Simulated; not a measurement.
# Dielectric response of BaS (110) films, part 3 of 5

Wanted: ε of rocksalt BaS (110) by finite fields on slabs, and the band edges against the vacuum where run.

Plane-wave DFT, PBE, built-in PAW (the session's first sound run).

So far, gap on the k-mesh (eV): step 2 (relaxing the film, 10 atoms, units 5) 1.71; step 4 (applied field, field 0.1 V/Å) 1.68; step 5 (applied field, field -0.1 V/Å) 1.68; step 7 (field 0.05 V/Å, other threshold, other force threshold) 1.71; step 8 (field -0.05 V/Å, other threshold, other force threshold) 1.71.

**9. Response with the atoms relaxed, 10 atoms, units 5**

This step: plane-wave DFT, PBE, built-in PAW; response to a field along the normal, atoms relaxed.

The two relaxed runs give the static response.

Numbers from this step:

- equivalent conductor thickness p/(ε₀AE): 12.02 Å
- inner field over outer field: -0.02557

Local field over the applied field, running mean. From the potentials at -0.05 and 0.05 V/Å; running mean over 2.259 Å, taken twice. Table of local field over applied field by z:

```csv
z (Å),local field over applied field
6,0.914
8,0.225
10,-0.0308
12,0.192
14,-0.0562
16,0.187
18,-0.0622
20,0.640
22,0.980
```

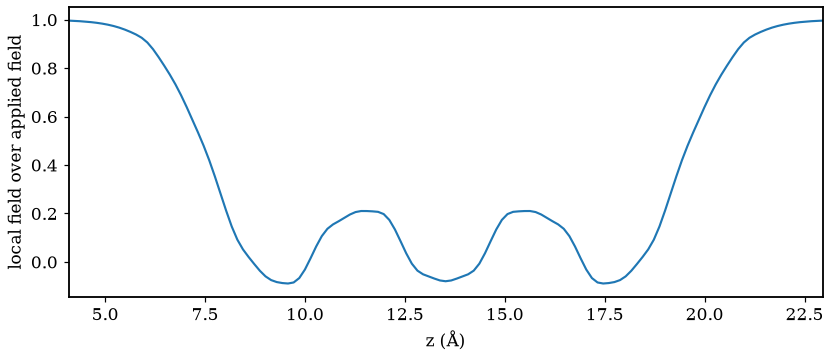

Local field over applied field against z.

The induced dipole is that of a conductor 12.02 Å thick.

**10. Relaxing the film, 16 atoms, units 8**

This step: plane-wave DFT, PBE, built-in PAW.

System of this step: BaS (110), 8 units. The cell holds 16 atoms: 8 Ba and 8 S. Its edges and angles: a = 4.518 Å, b = 6.390 Å, c = 33.814 Å, α = 90.0°, β = 90.0°, γ = 90.0°. It derives from BaS (rocksalt BaS). Vacuum lies along c.

The next thickness, treated alike, so that differences show the interior and the faces cancel.

Contents of input.yaml:

```yaml
crystal:
  lattice:
    - [4.51841233, 0.0, 0.0]
    - [0.0, 6.39, 0.0]
    - [0.0, 0.0, 33.8144431612]
  atoms:
    - { symbol: Ba, position: [0.5, 0.5, 0.2661584565] }
    - { symbol: S, position: [0.5, 0.0, 0.2661584565] }
    - { symbol: Ba, position: [0.0, 0.0, 0.3329703261] }
    - { symbol: S, position: [0.0, 0.5, 0.3329703261] }
    - { symbol: Ba, position: [0.5, 0.5, 0.3997821957] }
    - { symbol: S, position: [0.5, 0.0, 0.3997821957] }
    - { symbol: Ba, position: [0.0, 0.0, 0.4665940652] }
    - { symbol: S, position: [0.0, 0.5, 0.4665940652] }
    - { symbol: Ba, position: [0.5, 0.5, 0.5334059348] }
    - { symbol: S, position: [0.5, 0.0, 0.5334059348] }
    - { symbol: Ba, position: [0.0, 0.0, 0.6002178043] }
    - { symbol: S, position: [0.0, 0.5, 0.6002178043] }
    - { symbol: Ba, position: [0.5, 0.5, 0.6670296739] }
    - { symbol: S, position: [0.5, 0.0, 0.6670296739] }
    - { symbol: Ba, position: [0.0, 0.0, 0.7338415435] }
    - { symbol: S, position: [0.0, 0.5, 0.7338415435] }
kpoints:
  mp_grid: { grid: [6, 4, 1] }
hamiltonian:
  xc: pbe
scf:
  occupations: { method: fixed }
  convergence: { dr2_threshold: 1.0e-09 }
efield:
  axis: 3
  dipole_correction: true
  ramp_position: 0.97
  ramp_width: 0.06
relax:
  f_tol: 0.003
  max_steps: 100
output:
  write_potential: true
  write_density: true
  volumetric_format: npy
```

Started as:

```bash
$ dft run input.yaml --threads 4 --pin off --max-ram 8192MiB --backend cpu --events-out ev --progress --plain --runs-dir out
```

Numbers of over 12 decimals in the logs are rounded to 6 here.

The program printed:

```text
[...]
Crystal: 16 atoms, lattice volume = 976.313 Å³
Basis set: ecut = 420 eV, 19071 PW (Γ), exchange–correlation on 64×90×480 points (8 copies of the dense FFT grid, shifted against one another)
Bands: 80, of which v1, the nominal top of the filled ones, is band 64 counted from 1 (63 counted from 0)
Symmetry: 4 space group operations
k-points: 12 of 24
[...]
- { symbol: S, position: [0.500000, 0, 0.534904] }
    - { symbol: Ba, position: [-1.497308710378647e-19, 0, 0.600578] }
    - { symbol: S, position: [2.04691715589274e-19, 0.5, 0.599725] }
    - { symbol: Ba, position: [0.500000, 0.5, 0.670985] }
    - { symbol: S, position: [0.500000, 0, 0.671713] }
    - { symbol: Ba, position: [6.682600541998522e-19, 0, 0.732233] }
    - { symbol: S, position: [6.423612876057451e-19, 0.5, 0.732295] }
[key lines of the parts left out:]
SCF converged after 6 iterations
Free energy (F): -54844.546394 eV
Fermi energy:    1.582890 eV
Dipole field:    D = 0.000000 V/Å  (p = 0.000001 e·Å, saw-weighted, corrected)
Work function:   Φ+ = 3.8432 eV   Φ− = 3.8432 eV
```

Wall time 2.5 min (4 threads of Arm Neoverse V1, shared host); peak memory 2 GiB.

The steps of the relaxation:

```csv
step,energy less that of the first step (eV),largest force component (eV/Å)
1,0.0000,0.5538
2,-0.1734,0.2217
3,-0.2118,0.0536
4,-0.2142,0.0212
5,-0.2144,0.0060
6,-0.2144,0.0004
```

The run keeps the 4 symmetry operations that it works with, so distortions that break them were not tested.

The atoms that moved most (Å):

```csv
atom,dx,dy,dz,length
S14,0.000,0.000,0.158,0.158
S4,0.000,0.000,-0.158,0.158
Ba3,0.000,0.000,-0.134,0.134
Ba13,0.000,0.000,0.134,0.134
Ba1,0.000,0.000,0.054,0.054
Ba15,0.000,0.000,-0.054,0.054
S2,0.000,0.000,0.052,0.052
S16,0.000,0.000,-0.052,0.052
```

The relaxed structure:

```cif
data_structure
_symmetry_space_group_name_H-M 'P 1'
_symmetry_Int_Tables_number 1
_cell_length_a 4.5184
_cell_length_b 6.3900
_cell_length_c 33.8144
_cell_angle_alpha 90.000
_cell_angle_beta 90.000
_cell_angle_gamma 90.000
_cell_volume 976.31
loop_
_atom_site_label
_atom_site_type_symbol
_atom_site_fract_x
_atom_site_fract_y
_atom_site_fract_z
_atom_site_occupancy
Ba1 Ba 0.50000 0.50000 0.26777 1
S2 S 0.50000 0.00000 0.26770 1
Ba3 Ba 0.00000 0.00000 0.32901 1
S4 S 0.00000 0.50000 0.32829 1
Ba5 Ba 0.50000 0.50000 0.39942 1
S6 S 0.50000 0.00000 0.40027 1
Ba7 Ba 0.00000 0.00000 0.46595 1
S8 S 0.00000 0.50000 0.46510 1
Ba9 Ba 0.50000 0.50000 0.53405 1
S10 S 0.50000 0.00000 0.53490 1
Ba11 Ba 0.00000 0.00000 0.60058 1
S12 S 0.00000 0.50000 0.59973 1
Ba13 Ba 0.50000 0.50000 0.67099 1
S14 S 0.50000 0.00000 0.67171 1
Ba15 Ba 0.00000 0.00000 0.73223 1
S16 S 0.00000 0.50000 0.73230 1
```

The relaxation took 6 steps and lowered the energy by 0.21 eV; the largest force on the free atoms ends at 3.5e-4 eV/Å.

The gap is 1.85 eV, with the valence edge 3.84 eV and the conduction edge 2.00 eV under the upper vacuum level.

**11. Single point on the relaxed film, 16 atoms, units 8**

The next thickness, treated alike, so that differences show the interior and the faces cancel.

Contents of input.yaml:

```yaml
crystal:
  lattice:
    - [4.51841233, 0.0, 0.0]
    - [0.0, 6.39, 0.0]
    - [0.0, 0.0, 33.8144431612]
  atoms:
    - { symbol: Ba, position: [0.5, 0.5, 0.2677670599] }
    - { symbol: S, position: [0.5, 0.0, 0.2677047181] }
    - { symbol: Ba, position: [0.0, 0.0, 0.3290148559] }
    - { symbol: S, position: [0.0, 0.5, 0.3282870708] }
    - { symbol: Ba, position: [0.5, 0.5, 0.3994217657] }
    - { symbol: S, position: [0.5, 0.0, 0.4002749174] }
    - { symbol: Ba, position: [0.0, 0.0, 0.4659531357] }
    - { symbol: S, position: [0.0, 0.5, 0.4650956406] }
    - { symbol: Ba, position: [0.5, 0.5, 0.5340468598] }
    - { symbol: S, position: [0.5, 0.0, 0.5349043598] }
    - { symbol: Ba, position: [0.0, 0.0, 0.6005782292] }
    - { symbol: S, position: [0.0, 0.5, 0.5997250804] }
    - { symbol: Ba, position: [0.5, 0.5, 0.6709851428] }
    - { symbol: S, position: [0.5, 0.0, 0.6717129408] }
    - { symbol: Ba, position: [0.0, 0.0, 0.7322329405] }
    - { symbol: S, position: [0.0, 0.5, 0.7322952827] }
kpoints:
  mp_grid: { grid: [6, 4, 1] }
hamiltonian:
  xc: pbe
scf:
  occupations: { method: fixed }
  convergence: { dr2_threshold: 1.0e-09 }
efield:
  axis: 3
  dipole_correction: true
  ramp_position: 0.97
  ramp_width: 0.06
output:
  eigenvalues: true
  write_potential: true
  write_density: true
  volumetric_format: npy
  elf: true
```

The program printed:

```text
[...]
Crystal: 16 atoms, lattice volume = 976.313 Å³
Basis set: ecut = 420 eV, 19071 PW (Γ)
Bands: 80, of which v1, the nominal top of the filled ones, is band 64 counted from 1 (63 counted from 0)
Symmetry: 4 space group operations
k-points: 12 of 24
[...]
k-point 0: bands = [... 60 lower, 1.3528, 1.3537, 1.5721, 1.5829, 3.4747, 3.8830, 3.9143, 3.9475, ... 12 higher]
  k-point 1: bands = [... 60 lower, 1.1892, 1.1972, 1.5161, 1.5229, 3.6200, 3.9914, 4.0466, 4.0770, ... 12 higher]
  k-point 2: bands = [... 60 lower, 1.1436, 1.1437, 1.4657, 1.4657, 3.9550, 3.9550, 4.2188, 4.2189, ... 12 higher]
  k-point 11: bands = [... 60 lower, 1.0321, 1.0321, 1.2876, 1.2876, 4.7736, 4.7737, 5.3760, 5.3760, ... 12 higher]
[key lines of the parts left out:]
SCF converged after 9 iterations
Free energy (F): -54844.546566 eV
Fermi energy:    1.582909 eV
Dipole field:    D = 0.000001 V/Å  (p = 0.000007 e·Å, saw-weighted, corrected)
Work function:   Φ+ = 3.8431 eV   Φ− = 3.8432 eV
```

Wall time 44 s (4 threads); peak memory 2.2 GiB.

The gap is 1.85 eV, with the valence edge 3.84 eV and the conduction edge 2.00 eV under the upper vacuum level.

**12. Atoms held, 16 atoms, units 8, field 0.1 V/Å**

input.yaml: that of step 11 with these lines changed.

```diff
@@ -28,3 +28,3 @@
   occupations: { method: fixed }
-  convergence: { dr2_threshold: 1.0e-09 }
+  convergence: { dr2_threshold: 1.0e-10 }
 efield:
@@ -34,4 +34,4 @@
   ramp_width: 0.06
+  amplitude: 0.1
 output:
-  eigenvalues: true
   write_potential: true
@@ -39,2 +39 @@
   volumetric_format: npy
-  elf: true
```

The program printed:

```text
[...]
Crystal: 16 atoms, lattice volume = 976.313 Å³
Basis set: ecut = 420 eV, 19071 PW (Γ)
Bands: 80, of which v1, the nominal top of the filled ones, is band 64 counted from 1 (63 counted from 0)
Symmetry: 4 space group operations
k-points: 12 of 24
[...]
k-point 0: bands = [... 60 lower, 1.3750, 1.4288, 1.5092, 1.7264, 3.4502, 3.6788, 3.9140, 4.1444, ... 12 higher]
  k-point 1: bands = [... 60 lower, 1.0605, 1.3331, 1.3709, 1.6684, 3.5960, 3.8178, 3.9989, 4.2925, ... 12 higher]
  k-point 2: bands = [... 60 lower, 1.0098, 1.2836, 1.3172, 1.6146, 3.8624, 3.9801, 4.0332, 4.4455, ... 12 higher]
  k-point 11: bands = [... 60 lower, 0.8854, 1.1244, 1.1805, 1.4495, 4.5733, 4.9702, 5.2825, 5.3055, ... 12 higher]
[key lines of the parts left out:]
SCF converged after 13 iterations
Free energy (F): -54844.558699 eV
Fermi energy:    1.726446 eV
Dipole field:    D = 0.044976 V/Å  (p = 0.242664 e·Å, saw-weighted, corrected)
```

Elapsed: 50 s, on 4 threads; peak memory 2.2 GiB; 3.2 min of CPU time.

The dipole is 0.243 e·Å, and the gap on the mesh 1.676 eV.

**13. Single point, 16 atoms, units 8, field -0.1 V/Å**

input.yaml: that of step 12 with these lines changed.

```diff
@@ -34,3 +34,3 @@
   ramp_width: 0.06
-  amplitude: 0.1
+  amplitude: -0.1
 output:
```

The program printed:

```text
[...]
Crystal: 16 atoms, lattice volume = 976.313 Å³
Basis set: ecut = 420 eV, 19071 PW (Γ)
Bands: 80, of which v1, the nominal top of the filled ones, is band 64 counted from 1 (63 counted from 0)
Symmetry: 4 space group operations
k-points: 12 of 24
[...]
k-point 0: bands = [... 60 lower, 1.3750, 1.4289, 1.5092, 1.7264, 3.4502, 3.6789, 3.9140, 4.1445, ... 12 higher]
  k-point 1: bands = [... 60 lower, 1.0605, 1.3331, 1.3709, 1.6684, 3.5960, 3.8179, 3.9989, 4.2926, ... 12 higher]
  k-point 2: bands = [... 60 lower, 1.0098, 1.2836, 1.3172, 1.6146, 3.8624, 3.9802, 4.0332, 4.4456, ... 12 higher]
  k-point 11: bands = [... 60 lower, 0.8854, 1.1244, 1.1805, 1.4495, 4.5733, 4.9704, 5.2825, 5.3055, ... 12 higher]
[key lines of the parts left out:]
SCF converged after 14 iterations
Free energy (F): -54844.558697 eV
Fermi energy:    1.726426 eV
Dipole field:    D = -0.044973 V/Å  (p = -0.242650 e·Å, saw-weighted, corrected)
```

It took 52 s on 4 threads; peak memory 2.2 GiB; 3.4 min of CPU time.

The dipole is -0.243 e·Å, and the gap on the mesh 1.676 eV.

**14. Response with the atoms held, 16 atoms, units 8**

This step: plane-wave DFT, PBE, built-in PAW; response to a field along the normal, atoms held.

Local field over the applied field, running mean. From the potentials at -0.1 and 0.1 V/Å; running mean over 2.259 Å, taken twice. Local field over applied field against z:

```csv
z (Å),local field over applied field
5.0,0.981
7.5,0.602
10.0,0.151
12.5,0.233
15.0,0.195
17.5,0.216
20.0,0.205
22.5,0.202
25.0,0.262
27.5,0.873
```

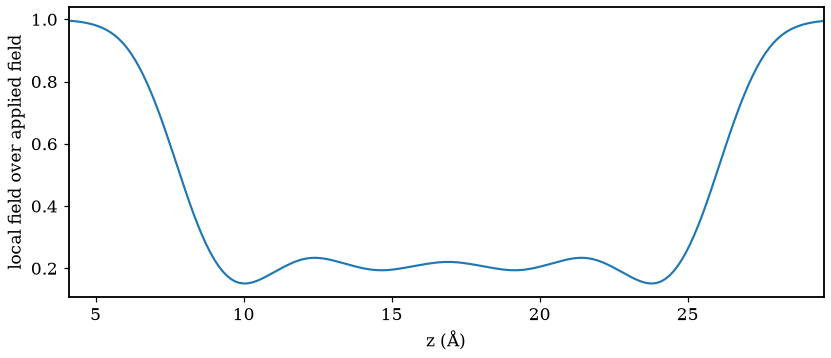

Local field over applied field, plotted against z.

The induced dipole is that of a conductor 15.21 Å thick.

**15. Relaxing the film, 24 atoms, units 12**

This step: plane-wave DFT, PBE, built-in PAW.

System of this step: BaS (110), 12 units. The cell holds 24 atoms: 12 Ba and 12 S. Cell: a = 4.518 Å, b = 6.390 Å, c = 42.851 Å, α = 90.0°, β = 90.0°, γ = 90.0°. It derives from BaS (rocksalt BaS). Vacuum lies along c.

The next thickness, treated alike, so that differences show the interior and the faces cancel.

Contents of input.yaml:

```yaml
crystal:
  lattice:
    - [4.51841233, 0.0, 0.0]
    - [0.0, 6.39, 0.0]
    - [0.0, 0.0, 42.8512678248]
  atoms:
    - { symbol: Ba, position: [0.5, 0.5, 0.2100287916] }
    - { symbol: S, position: [0.5, 0.0, 0.2100287916] }
    - { symbol: Ba, position: [0.0, 0.0, 0.2627508295] }
    - { symbol: S, position: [0.0, 0.5, 0.2627508295] }
    - { symbol: Ba, position: [0.5, 0.5, 0.3154728674] }
    - { symbol: S, position: [0.5, 0.0, 0.3154728674] }
    - { symbol: Ba, position: [0.0, 0.0, 0.3681949053] }
    - { symbol: S, position: [0.0, 0.5, 0.3681949053] }
    - { symbol: Ba, position: [0.5, 0.5, 0.4209169432] }
    - { symbol: S, position: [0.5, 0.0, 0.4209169432] }
    - { symbol: Ba, position: [0.0, 0.0, 0.4736389811] }
    - { symbol: S, position: [0.0, 0.5, 0.4736389811] }
    - { symbol: Ba, position: [0.5, 0.5, 0.5263610189] }
    - { symbol: S, position: [0.5, 0.0, 0.5263610189] }
    - { symbol: Ba, position: [0.0, 0.0, 0.5790830568] }
    - { symbol: S, position: [0.0, 0.5, 0.5790830568] }
    - { symbol: Ba, position: [0.5, 0.5, 0.6318050947] }
    - { symbol: S, position: [0.5, 0.0, 0.6318050947] }
    - { symbol: Ba, position: [0.0, 0.0, 0.6845271326] }
    - { symbol: S, position: [0.0, 0.5, 0.6845271326] }
    - { symbol: Ba, position: [0.5, 0.5, 0.7372491705] }
    - { symbol: S, position: [0.5, 0.0, 0.7372491705] }
    - { symbol: Ba, position: [0.0, 0.0, 0.7899712084] }
    - { symbol: S, position: [0.0, 0.5, 0.7899712084] }
kpoints:
  mp_grid: { grid: [6, 4, 1] }
hamiltonian:
  xc: pbe
scf:
  occupations: { method: fixed }
  convergence: { dr2_threshold: 1.0e-09 }
efield:
  axis: 3
  dipole_correction: true
  ramp_position: 0.97
  ramp_width: 0.06
relax:
  f_tol: 0.003
  max_steps: 100
output:
  write_potential: true
  write_density: true
  volumetric_format: npy
```

The program printed:

```text
[...]
Crystal: 24 atoms, lattice volume = 1237.230 Å³
Basis set: ecut = 420 eV, 24165 PW (Γ), exchange–correlation on 64×90×576 points (8 copies of the dense FFT grid, shifted against one another)
Bands: 120, of which v1, the nominal top of the filled ones, is band 96 counted from 1 (95 counted from 0)
Symmetry: 4 space group operations
k-points: 12 of 24
[...]
- { symbol: Ba, position: [0.5, 0.5, 0.633369] }
    - { symbol: S, position: [0.5, 0.0, 0.633804] }
    - { symbol: Ba, position: [0.0, 0.0, 0.685911] }
    - { symbol: S, position: [0.0, 0.5, 0.685407] }
    - { symbol: Ba, position: [0.5, 0.5, 0.741491] }
    - { symbol: S, position: [0.5, 0.0, 0.741956] }
    - { symbol: Ba, position: [0.0, 0.0, 0.789775] }
    - { symbol: S, position: [0.0, 0.5, 0.789911] }
[key lines of the parts left out:]
SCF converged after 7 iterations
Free energy (F): -82267.991854 eV
Fermi energy:    2.583253 eV
Dipole field:    D = 0.000000 V/Å  (p = 0.000000 e·Å, saw-weighted, corrected)
Work function:   Φ+ = 3.8482 eV   Φ− = 3.8482 eV
```

It took 5.4 min on 4 threads; peak memory 3.3 GiB; 21 min of CPU time.

The steps of the relaxation:

```csv
step,energy less that of the first step (eV),largest force component (eV/Å)
1,0.0000,0.5528
2,-0.1820,0.2143
3,-0.2146,0.0417
4,-0.2161,0.0136
5,-0.2163,0.0044
6,-0.2163,0.0002
```

The run keeps the 4 symmetry operations that it works with, so distortions that break them were not tested.

The atoms that moved most (Å):

```csv
atom,dx,dy,dz,length
S22,0.000,0.000,0.202,0.202
S4,0.000,0.000,-0.202,0.202
Ba3,0.000,0.000,-0.182,0.182
Ba21,0.000,0.000,0.182,0.182
S18,0.000,0.000,0.086,0.086
S8,0.000,0.000,-0.086,0.086
Ba7,0.000,0.000,-0.067,0.067
Ba17,0.000,0.000,0.067,0.067
```

Running mean over 2.259 Å of the planar mean; the ramp of the sawtooth is left out. The electron's electrostatic potential energy less the highest filled level by z:

```csv
z (Å),electron's electrostatic potential energy less the highest filled level (eV)
5,3.84
10,-3.19
15,-2.56
20,-2.47
25,-2.48
30,-2.19
35,0.739
```

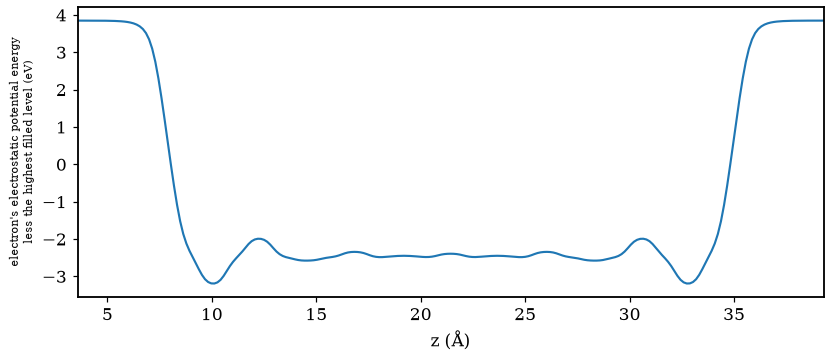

Electron's electrostatic potential energy less the highest filled level, plotted against z.

The relaxation took 6 steps and lowered the energy by 0.22 eV; the largest force on the free atoms ends at 2.4e-4 eV/Å.

The gap is 1.76 eV, with the valence edge 3.85 eV and the conduction edge 2.09 eV under the upper vacuum level.

**16. Comparing the runs**

Times are for 4 threads of Arm Neoverse V1, shared host. Results by setting:

```csv
no.,units,gap by band count (eV),"ionisation energy, upper face (eV)","electron affinity, upper face (eV)",time,memory (GiB)
1,5,1.708,3.732,2.024,58 s,1.3
2,8,1.847,3.843,1.997,2.5 min,2.0
3,12,1.761,3.848,2.087,5.4 min,3.3
```

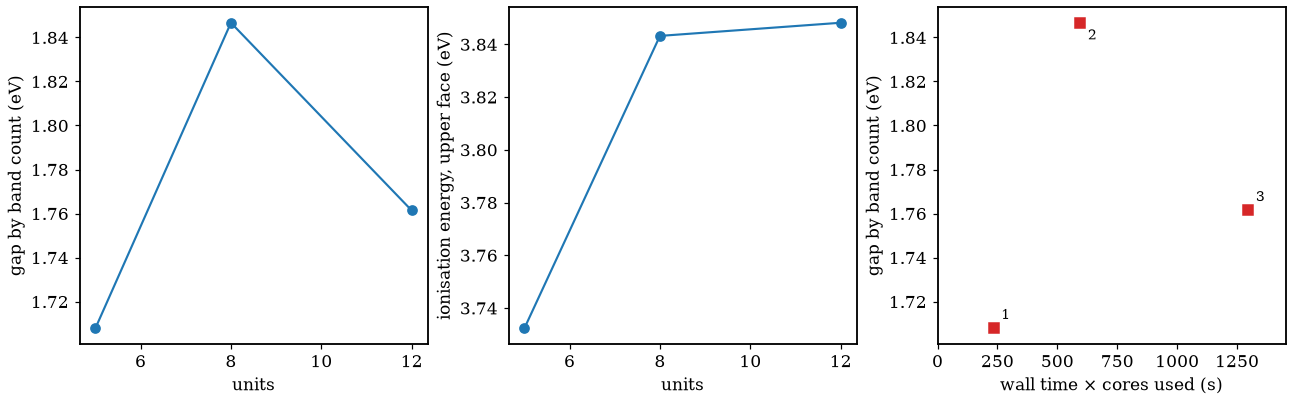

The series as plots; the last panel sets the first result against cost, with the runs numbered as in the table.

The valence density, planar mean (5) oscillates, so the rows of the table below give means over windows of 2 Å about each position, cut where the curve ends. Its maxima inside the range that stand out by 2 % of the span (Å: e/Å³): 9.3: 0.314, 11.0: 0.316, 13.5: 0.312, 16.1: 0.316, 17.7: 0.314. Its minima: 10.1: 0.181, 12.4: 0.122, 14.6: 0.122, 16.9: 0.181.

The runs together. Valence density, planar mean against z; means over each step:

```csv
z (Å),5 (e/Å³),8 (e/Å³),12 (e/Å³)
4,8.9e-6,9.2e-6,1.0e-5
6,9.0e-4,9.5e-4,0.00109
8,0.125,0.130,0.137
10,0.263,0.267,0.266
12,0.226,0.217,0.217
14,0.238,0.249,0.247
16,0.264,0.251,0.251
18,0.254,0.257,0.257
20,0.0150,0.254,0.252
22,9.3e-5,0.224,0.239
24,1.0e-6,0.266,0.236
26,0,0.107,0.224
```

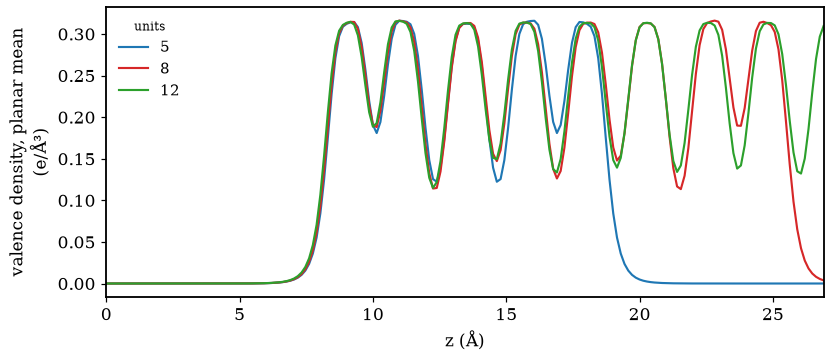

Valence density, planar mean, plotted against z.

[end of part 3 of 5]

[Logs are printed without paths, hosts, clocks, repeated set-up lines and the standing remarks that a program may print on its own settings, such as how far it seeks lower states.]

[Hosts, paths, dates, database ids (printed as entryN), source tags and the programs' standing remarks are cut or masked in the printed files.]

[Maps of the electrostatic potential energy from the program leave out the sawtooth potential of an applied field or a dipole correction, so their vacuum need not be flat; planar profiles and work functions include it.]
